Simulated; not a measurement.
## Abstraction of F: C2H2F4 + SiH3 → C2H2F3 + SiH3F

Species: C2H2F4 (norflurane) `FCC(F)(F)F`, singlet; SiH3 (silyl radical) `[SiH3]`, doublet; C2H2F3 `[CH2]C(F)(F)F`, doublet; SiH3F `F[SiH3]`, singlet. A radical takes F: the energy is the difference in strength between the C–F bond broken and the Si–F bond made.

Shapes, held fixed at every level: PBE0-D4/def2-TZVP. Programs: an electronic-structure code. The zero-point and thermal change to 298 K, harmonic and unscaled (PBE0-D4/def2-TZVP), is -4.9 kJ/mol.

```
               level                    kind  ΔH(298 K) (kJ/mol)  less CCSD(T)/CBS estimate core time (sum over the molecules)
      MP2/def2-TZVPP     perturbation theory              -169.7                       +2.6                                  –
 B3LYP-D4/def2-TZVPP           global hybrid              -166.6                       +5.7                               33 s
  PBE0-D4/def2-TZVPP           global hybrid              -153.7                      +18.6                               25 s
  wB97M-V/def2-TZVPP  range-separated hybrid              -167.1                       +5.2                               92 s
  wB97X-V/def2-TZVPP  range-separated hybrid              -163.2                       +9.1                               69 s
    CCSD(T)/def2-SVP   coupled cluster or CI              -135.3                      +37.0                               73 s
CCSD(T)/CBS estimate   coupled cluster or CI              -172.3                        0.0                             35 min
```

The highest level, CCSD(T)/CBS estimate, gives ΔH(298 K) = -172.3 kJ/mol; the levels span -172.3 to -135.3. The column of differences is taken from that level and isn't an error. No measured value is set beside it here. Open shells run unrestricted. The CBS estimate extrapolates MP2 from def2-TZVPP and def2-QZVPP and adds CCSD(T) − MP2 in the triple-zeta set, cores frozen. Core time is wall time times threads, on shared x86 and Arm servers, and rough.

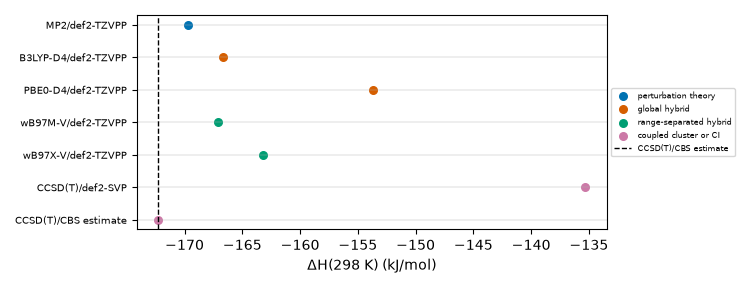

The values of the table, level by level.

Wall times with 4 to 8 atoms in the input, where recorded: PBE0-D4/def2-TZVPP single point (4 runs), 0.55 to 3.8 s each; B3LYP-D4/def2-TZVPP single point (4 runs), 0.65 to 4.6 s each; CCSD(T)/def2-SVP single point (4 runs), 0.25 to 13 s each; wB97X-V/def2-TZVPP single point (4 runs), 2 to 10 s each; wB97M-V/def2-TZVPP single point (4 runs), 2.7 to 13 s each; PBE0-D4/def2-TZVP vibrational analysis (4 runs), 7.5 s to 2.1 min each; CCSD(T)/def2-TZVPP single point (4 runs), 1.4 s to 5.7 min each. They ran on 2 to 4 threads of AMD EPYC 7R13 (where recorded). The times give a sense of scale, and aren't a controlled comparison. Some hosts were shared, and the program was a development build.
